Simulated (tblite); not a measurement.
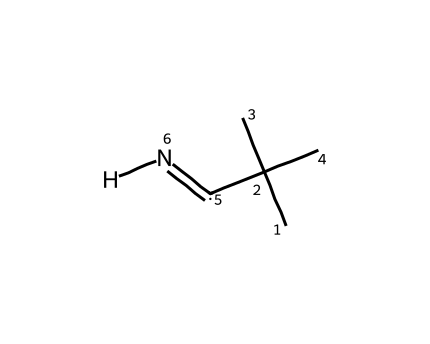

Skeletal drawing with numbered atoms; wedges and dashes mark any stereocentres. The configuration is that of a computed structure (GFN2-xTB).

Q: What are the Cahn–Ingold–Prelog descriptors?

A: C5=N6: E.

Cost: the GFN2-xTB harmonic vibrations run behind this (16 atoms in its input) needed 0.45 s (wall time) on one thread of AMD EPYC 7B13, with a peak memory of 0.18 GiB. The host was shared with other jobs, which can slow a run.
